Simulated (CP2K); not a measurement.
# Inner-shell spectrum of 1,4-cyclohexadiene, part 2 of 2

Aim: the absorption lines of gas-phase 1,4-cyclohexadiene (C K edge), atom by atom, and how they depend on functional, basis and the core-level correction.

CP2K 2026.2; core excitations of 1,4-cyclohexadiene by linear-response TDDFT with core-valence separation.

So far. Step 2 (Geometry): The optimisation converged. Bond lengths (Å): C1–C2 1.503, C1–C6 1.504, C2–C3 1.339, C3–C4 1.504, C4–C5 1.503, C5–C6 1.339, C–H 1.093 to 1.107. Step 4 (GW2X correction, C K edge): Against PBEh(45%) in aug-cc-pVDZ, the leading lines move by +6.03 eV (C1, to 290.00) and +5.91 eV (C2, to 287.25).

### 5. Another basis, C K edge

Level of this step: core excitations by linear-response TDDFT with core-valence separation, all-electron GAPW, PBEh(45%) (CP2K).

Changed: basis from aug-cc-pVDZ to pc-1.

File run.inp:

```
&GLOBAL
  PROJECT mol
  RUN_TYPE ENERGY
  PRINT_LEVEL LOW
  PREFERRED_DIAG_LIBRARY SCALAPACK
&END GLOBAL
&FORCE_EVAL
  &DFT
    BASIS_SET_FILE_NAME EMSL_BASIS_SETS
    POTENTIAL_FILE_NAME POTENTIAL
    AUTO_BASIS RI_XAS MEDIUM
    CHARGE 0
    &MGRID
      CUTOFF 300
      REL_CUTOFF 50
      NGRIDS 5
    &END MGRID
    &QS
      METHOD GAPW
    &END QS
    &POISSON
      PERIODIC NONE
      PSOLVER WAVELET
    &END POISSON
    &SCF
      SCF_GUESS ATOMIC
      EPS_SCF 1.0E-07
      MAX_SCF 60
    &END SCF
    &XC
      &XC_FUNCTIONAL
        &HYB_GGA_XC_PBEH
          _BETA 0.45
        &END HYB_GGA_XC_PBEH
      &END XC_FUNCTIONAL
      &HF
        FRACTION 0.45
        &MEMORY
          MAX_MEMORY 6000
        &END MEMORY
      &END HF
    &END XC
    &XAS_TDP
      &DONOR_STATES
        DEFINE_EXCITED BY_INDEX
        ATOM_LIST 1 2
        STATE_TYPES 1s 1s
        N_SEARCH 6
        LOCALIZE
      &END DONOR_STATES
      TAMM_DANCOFF T
      N_EXCITED 30
      GRID C 150 200
      &KERNEL
        RI_REGION 3
        &XC_FUNCTIONAL
          &HYB_GGA_XC_PBEH
            _BETA 0.45
          &END HYB_GGA_XC_PBEH
        &END XC_FUNCTIONAL
        &EXACT_EXCHANGE
          FRACTION 0.45
        &END EXACT_EXCHANGE
      &END KERNEL
    &END XAS_TDP
    &LOCALIZE
    &END LOCALIZE
  &END DFT
  &SUBSYS
    &CELL
      ABC 13 13 13
      PERIODIC NONE
    &END CELL
    &TOPOLOGY
      &CENTER_COORDINATES
      &END CENTER_COORDINATES
    &END TOPOLOGY
    &COORD
      C     1.495854    0.111522    0.012644
      C     0.745605   -1.056635    0.589237
      C    -0.589795   -1.156722    0.576789
      C    -1.495854   -0.111522   -0.012644
      C    -0.745605    1.056635   -0.589237
      C     0.589795    1.156722   -0.576789
      H     2.212346   -0.241531   -0.753520
      H     2.140008    0.565907    0.789404
      H     1.339855   -1.857301    1.035944
      H    -1.066407   -2.036323    1.015986
      H    -2.140008   -0.565907   -0.789404
      H    -2.212346    0.241531    0.753520
      H    -1.339855    1.857301   -1.035944
      H     1.066407    2.036323   -1.015986
    &END COORD
    &KIND C
      BASIS_SET pc-1
      POTENTIAL ALL
    &END KIND
    &KIND H
      BASIS_SET pc-1
      POTENTIAL ALL
    &END KIND
  &END SUBSYS
&END FORCE_EVAL
```

The run is started by

```bash
$ OMP_NUM_THREADS=2 cp2k.psmp -i run.inp -o run.out
```

Numbers of over 12 decimals in the logs are rounded to 6 here.

The log of the run:

```text
 [... SCF ...]
 Total energy:                                              -233.114813
 [...]
  # Start of calculations for donor state of type 1s for atom   1 of kind C
    The following localized MO(s) have been associated with the donor state(s)
    based on the overlap with the components of a minimal STO basis:
                                             Spin   MO index     overlap(sum)
                                                1          1          0.99757
[...]
Mulliken population analysis retricted to the associated MO(s) yields:
                                                  Spin  MO index     charge
                                                     1         5      0.998
    Calculations done:
    First singlet XAS excitation energy (eV):                280.994292
  !===========================================================================!
  !     End of TDDFPT driven X-rays absorption spectroscopy calculations      !
  !===========================================================================!
 ENERGY| Total FORCE_EVAL ( QS ) energy [hartree]           -233.114813
```

Wall time 25 s (2 threads of Arm Neoverse V2, shared host); peak memory 1.3 GiB; 44 s of CPU time.

Against PBEh(45%) in aug-cc-pVDZ, the leading line moves by -0.35 eV, to 280.99 eV; the strength of C2's goes from 0.0528 to 0.0557. For C1 the rule picks another line of the list in the two runs, so no shift is given. The next line of C2 over the strength cut lies 3.45 eV higher, against 2.60.

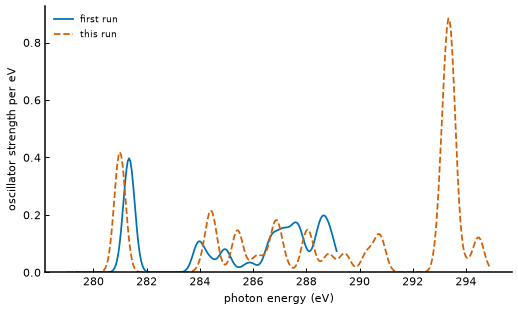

This run beside the first.

### 6. Full TDDFT, C K edge

Changed: the Tamm–Dancoff approximation dropped. The orbitals of the earlier run with this functional and basis are copied in, so most of the SCF is skipped.

File run.inp:

```
&GLOBAL
  PROJECT mol
  RUN_TYPE ENERGY
  PRINT_LEVEL LOW
  PREFERRED_DIAG_LIBRARY SCALAPACK
&END GLOBAL
&FORCE_EVAL
  &DFT
    BASIS_SET_FILE_NAME EMSL_BASIS_SETS
    POTENTIAL_FILE_NAME POTENTIAL
    AUTO_BASIS RI_XAS MEDIUM
    CHARGE 0
    &MGRID
      CUTOFF 300
      REL_CUTOFF 50
      NGRIDS 5
    &END MGRID
    &QS
      METHOD GAPW
    &END QS
    &POISSON
      PERIODIC NONE
      PSOLVER WAVELET
    &END POISSON
    &SCF
      SCF_GUESS RESTART
      EPS_SCF 1.0E-07
      MAX_SCF 60
    &END SCF
    &XC
      &XC_FUNCTIONAL
        &HYB_GGA_XC_PBEH
          _BETA 0.45
        &END HYB_GGA_XC_PBEH
      &END XC_FUNCTIONAL
      &HF
        FRACTION 0.45
        &MEMORY
          MAX_MEMORY 6000
        &END MEMORY
      &END HF
    &END XC
    &XAS_TDP
      &DONOR_STATES
        DEFINE_EXCITED BY_INDEX
        ATOM_LIST 1 2
        STATE_TYPES 1s 1s
        N_SEARCH 6
        LOCALIZE
      &END DONOR_STATES
      TAMM_DANCOFF F
      N_EXCITED 30
      GRID C 150 200
      &KERNEL
        RI_REGION 3
        &XC_FUNCTIONAL
          &HYB_GGA_XC_PBEH
            _BETA 0.45
          &END HYB_GGA_XC_PBEH
        &END XC_FUNCTIONAL
        &EXACT_EXCHANGE
          FRACTION 0.45
        &END EXACT_EXCHANGE
      &END KERNEL
    &END XAS_TDP
    &LOCALIZE
    &END LOCALIZE
  &END DFT
  &SUBSYS
    &CELL
      ABC 13 13 13
      PERIODIC NONE
    &END CELL
    &TOPOLOGY
      &CENTER_COORDINATES
      &END CENTER_COORDINATES
    &END TOPOLOGY
    &COORD
      C     1.495854    0.111522    0.012644
      C     0.745605   -1.056635    0.589237
      C    -0.589795   -1.156722    0.576789
      C    -1.495854   -0.111522   -0.012644
      C    -0.745605    1.056635   -0.589237
      C     0.589795    1.156722   -0.576789
      H     2.212346   -0.241531   -0.753520
      H     2.140008    0.565907    0.789404
      H     1.339855   -1.857301    1.035944
      H    -1.066407   -2.036323    1.015986
      H    -2.140008   -0.565907   -0.789404
      H    -2.212346    0.241531    0.753520
      H    -1.339855    1.857301   -1.035944
      H     1.066407    2.036323   -1.015986
    &END COORD
    &KIND C
      BASIS_SET aug-cc-pVDZ
      POTENTIAL ALL
    &END KIND
    &KIND H
      BASIS_SET aug-cc-pVDZ
      POTENTIAL ALL
    &END KIND
  &END SUBSYS
&END FORCE_EVAL
```

The log of the run:

```text
 [... SCF ...]
 Total energy:                                              -233.191723
 [...]
  # Start of calculations for donor state of type 1s for atom   1 of kind C
    The following localized MO(s) have been associated with the donor state(s)
    based on the overlap with the components of a minimal STO basis:
                                             Spin   MO index     overlap(sum)
                                                1          1          0.98641
[...]
Mulliken population analysis retricted to the associated MO(s) yields:
                                                  Spin  MO index     charge
                                                     1         6      0.979
    Calculations done:
    First singlet XAS excitation energy (eV):                281.336560
  !===========================================================================!
  !     End of TDDFPT driven X-rays absorption spectroscopy calculations      !
  !===========================================================================!
 ENERGY| Total FORCE_EVAL ( QS ) energy [hartree]           -233.191723
```

It took 25 s on 2 threads; peak memory 2.2 GiB.

Against PBEh(45%) in aug-cc-pVDZ, the leading lines stay where they were.

### 7. The C K edge level by level

```csv
level,exact exchange (%),C1 (eV),C2 (eV)
PBEh(45%),45,283.97,281.34
PBEh(45%) + GW2X,45,290.00,287.25
```

Leading lines.

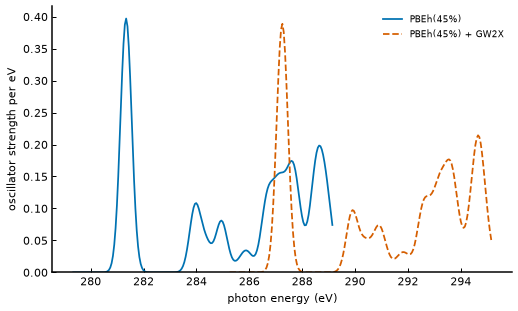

The spectrum at each level.

### 8. What came out

```yaml
c_1s_ionisation_energy_pbeh_45_gw2x: C1 291.99 and C2 291.72 eV
c_k_edge_leading_lines_pbeh_45_gw2x: C1 290.00 eV and C2 287.25 eV
```

In words: At PBEh(45%) + GW2X the leading lines run from C2 (bonded to 2 C and H) to C1 (bonded to 2 C and 2 H) over 2.75 eV. Not shown: PBE at the C K edge, which gave a spurious low root or one that runs against the share of exact exchange. Lines are vertical, at one geometry, with no vibrational structure. GW2X ionisation energies and lines can be off by 1 to 2 eV either way, and a good line position may hide errors that cancel. These values hold no scalar relativity, about 0.1 eV for C 1s. Rydberg lines, and the discretised continuum above threshold, depend on the basis and the box.

[Banner, clock and machine lines of the logs are left out without a mark of their own.]

[Logs are printed without paths, hosts, clocks, repeated set-up lines and the standing remarks that a program may print on its own settings, such as how far it seeks lower states.]

[Hosts, paths, dates, database ids (printed as entryN), source tags and the programs' standing remarks are cut or masked in the printed files.]
